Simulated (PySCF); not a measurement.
```xyz
18

C     2.1023   -0.1968    0.2916
C     1.2722    0.7548   -0.5544
C     0.0770    1.2223    0.2226
C    -1.1257    0.7364    0.0325
C    -2.5439    0.6974    0.3919
C    -1.9972   -0.1551   -0.7372
Ge    1.0289   -1.8423    0.8122
H     2.4634    0.3027    1.1906
H     2.9649   -0.5700   -0.2637
H     0.9386    0.2392   -1.4579
H     1.8798    1.6154   -0.8529
H     0.2619    1.9513    1.0024
H    -2.8322    0.2088    1.3121
H    -3.1670    1.5443    0.1397
H    -1.9168   -1.2238   -0.5819
H    -2.2535    0.1153   -1.7525
H     2.1103   -2.8482    1.3500
H     0.7282   -2.5456   -0.5569
```

Geometry: GFN2-xTB.

Computed with UKS B3LYP, def2-TZVP-core on Ge, pcH-1 on C H, non-relativistic, mean-field spin-orbit, GIAO in PySCF 2.14.0, density-fitted response routines.

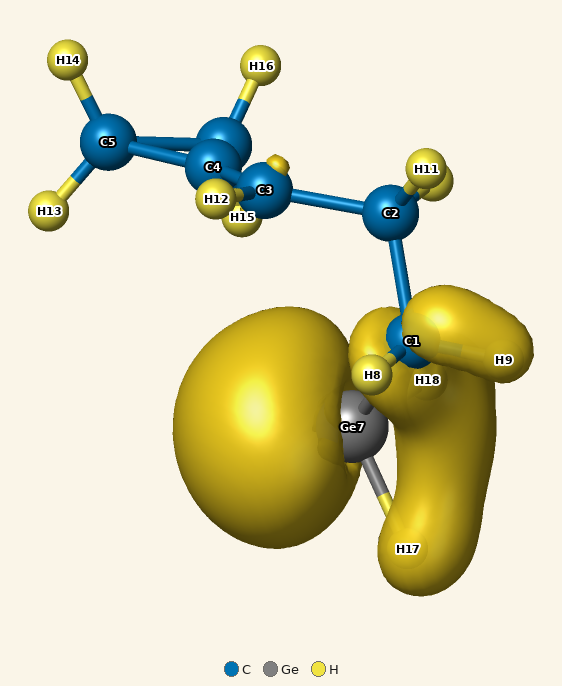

C6H11Ge (doublet). Isosurfaces of the spin density at +0.015 (yellow) and −0.015 e/Å³ (cyan), seen at an oblique angle.

### Where is the unpaired spin?

The unpaired spin (1 electron) lies mostly on Ge7 (about 0.7) and C1 (about 0.1), in electrons by Hirshfeld's partition.

Time and hardware: the PySCF run behind this (18 atoms in its input) needed 4 min (wall time) on one thread of Arm Neoverse V1, with a peak memory of 1.4 GiB. The host was shared with other jobs, which can slow a run.
